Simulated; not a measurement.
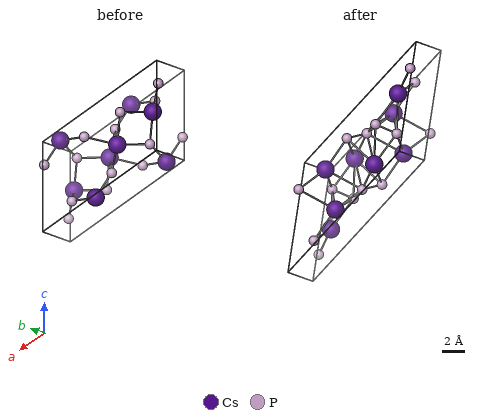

The structure of crystalline Cs2P3 (built on the V2O3-15 type type) before (left) and after (right) a relaxation, at one scale.

A ball-and-stick model of the conventional cell (2 times the calculation's cell), seen from a free direction. Lengths and directions refer to the drawn axes.

These are results of DFT, PBEsol, plane waves, PAW, not measurements. (plane-wave cutoff 420 eV; k-point mesh 4 × 4 × 4; occupations fermi dirac; smearing width 0.03 eV; no spin polarisation; cell and atoms relaxed; force threshold 0.01 eV/Å; at most 120 steps)

> Describe what moved and what it gained.

The run was cut off at its time limit before the relaxation converged, so the last structure is only a point on the way. Over 21 accepted moves (22 points after the start) the energy falls by 19.859 eV per cell of the calculation. Largest force component: 0.37 eV/Å at the start, 0.1 eV/Å at the end. The pressure goes from 0.98 to −0.09 GPa. The line search rejected the trial step at point 18 of the run. The largest moves relative to the cell, 1.32 Å, are those of P atoms. By element the largest moves are P 1.32 Å, Cs 1.26 Å. The drawn cell changes as follows: a 13.401 → 15.539 Å (+15.9 %), b 7.559 → 6.787 Å (−10.2 %), c 8.470 → 10.391 Å (+22.7 %), β 122.3° → 143.8°; the volume changes by −10.6 %. Near-neighbour distances that change, for instance: P–P 4.235 → 2.168 Å, P–P 4.117 → 2.176 Å, Cs–P 5.654 → 3.922 Å, Cs–P 5.711 → 4.046 Å. New bonds form: Cs–P (5.21 → 3.85 Å), Cs–P (5.65 → 3.92 Å), Cs–P (5.71 → 4.05 Å), P–P (4.23 → 2.17 Å). Bond angles that change, for instance: P–Cs–P 165.6° → 83.7°, Cs–P–Cs 83.0° → 145.9°, Cs–P–Cs 123.1° → 68.4°. The space group stays C2/c (No. 15).

The PBEsol relaxation behind this (10 atoms in its input) was stopped at its time limit after 5.7 min of wall time on 4 threads of AMD EPYC (Zen 3), with a peak memory of 1 GiB. The command was `dft run input.yaml --threads 4 --pin off --max-ram 4608MiB --backend cpu --events-out ev --progress --plain --runs-dir out`. The host was shared, so the time is rough. The program was a development build.
